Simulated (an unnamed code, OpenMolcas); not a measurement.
Errors in the atomisation enthalpy at 298 K

10 molecules, all hydrocarbons; the atomisation enthalpy at 298 K in kJ/mol, computed less measured. Shapes, held fixed at every level: PBE0-D4/def2-TZVP. Flexible molecules stand in one conformer, not always the lowest. Thermal terms are harmonic and unscaled (PBE0-D4/def2-TZVP); the spin-orbit lowering of the free atoms is taken from their spectra. Programs: unnamed code, OpenMolcas 26.06. Measured values: Active Thermochemical Tables, CRC Handbook of Chemistry and Physics.

Levels: A = HF/3-21G; B = HF/def2-TZVPP; C = PBE0-D4/def2-TZVPP; D = CCSD(T)/def2-SVP.

```json
{"molecule": "C2H2 (acetylene)", "from tabulated heats": "1641", "A": "-540", "B": "-469", "C": "-4", "D": "-80"}
{"molecule": "CH4 (methane)", "from tabulated heats": "1663", "A": "-419", "B": "-388", "C": "-10", "D": "-68"}
{"molecule": "C2H4 (ethylene)", "from tabulated heats": "2253", "A": "-645", "B": "-569", "C": "+3", "D": "-93"}
{"molecule": "C3H4 (propyne)", "from tabulated heats": "2837", "A": "-861", "B": "-759", "C": "+16", "D": "-122"}
{"molecule": "C3H4 (allene)", "from tabulated heats": "2832", "A": "-869", "B": "-760", "C": "+29", "D": "-121"}
{"molecule": "C2H6 (ethane)", "from tabulated heats": "2826", "A": "-741", "B": "-679", "C": "+2", "D": "-109"}
{"molecule": "C3H6 (SMILES C1CC1)", "from tabulated heats": "3405", "A": "-1002", "B": "-875", "C": "+31", "D": "-134"}
{"molecule": "C3H6 (propene)", "from tabulated heats": "3438", "A": "-972", "B": "-865", "C": "+17", "D": "-136"}
{"molecule": "C4H8 (1-butene)", "from tabulated heats": "4612", "A": "-1298", "B": "-1163", "C": "+26", "D": "-180"}
{"molecule": "C4H8 (cyclobutane)", "from tabulated heats": "4584", "A": "-1309", "B": "-1176", "C": "+42", "D": "-174"}
```

(1) Sum up the errors.

Results:

(1) 
```json
{"level": "HF/3-21G", "kind": "Hartree–Fock", "mean error": "-865.6", "mean absolute error": "865.6", "worst case": "C4H8 (cyclobutane)"}
{"level": "HF/def2-TZVPP", "kind": "Hartree–Fock", "mean error": "-770.3", "mean absolute error": "770.3", "worst case": "C4H8 (cyclobutane)"}
{"level": "PBE0-D4/def2-TZVPP", "kind": "global hybrid", "mean error": "+15.2", "mean absolute error": "18.0", "worst case": "C4H8 (cyclobutane)"}
{"level": "CCSD(T)/def2-SVP", "kind": "coupled cluster or CI", "mean error": "-121.7", "mean absolute error": "121.7", "worst case": "C4H8 (1-butene)"}
```

On this set PBE0-D4/def2-TZVPP has the smallest mean absolute error and HF/3-21G the largest. HF/3-21G is too low in 10 of 10; HF/def2-TZVPP is too low in 10 of 10; PBE0-D4/def2-TZVPP is too high in 8 of 10; CCSD(T)/def2-SVP is too low in 10 of 10. Heats of the atoms come from ATcT where it has them. The levels differ in basis as well as in method. For HF/3-21G and HF/def2-TZVPP and CCSD(T)/def2-SVP the error tends to grow with the atomisation enthalpy. Hartree–Fock lacks correlation and underbinds. Correlated wave functions converge slowly with the basis. The set is small.

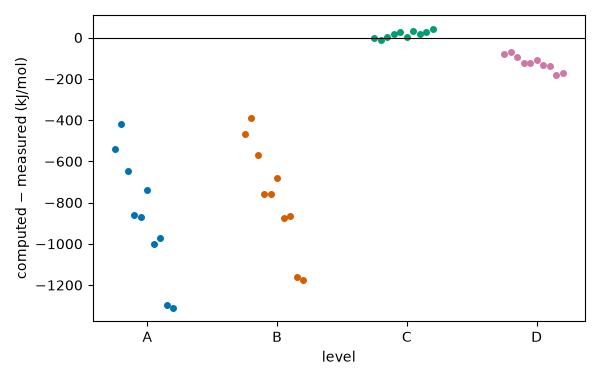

Errors of each level, one point a molecule.

Wall times: CCSD(T)/def2-SVP single point in the unnamed code (10 runs, 4 to 12 atoms), 0.2 to 3 s each on 2 to 4 threads; PBE0-D4/def2-TZVPP single point in the unnamed code (10 runs, 4 to 12 atoms), 0.25 to 2.5 s each on 2 to 4 threads; CCSD(T)/def2-TZVPP single point in the unnamed code (10 runs, 4 to 12 atoms), 0.55 to 93 s each on 2 to 4 threads; PBE0-D4/def2-TZVP vibrational analysis in the unnamed code (10 runs, 4 to 12 atoms), 1.7 s to 1.8 min each on 2 to 4 threads. They ran on various AMD EPYC, Arm Neoverse and Intel Xeon processors (where recorded). Some hosts were shared, and the unnamed code was a development build.
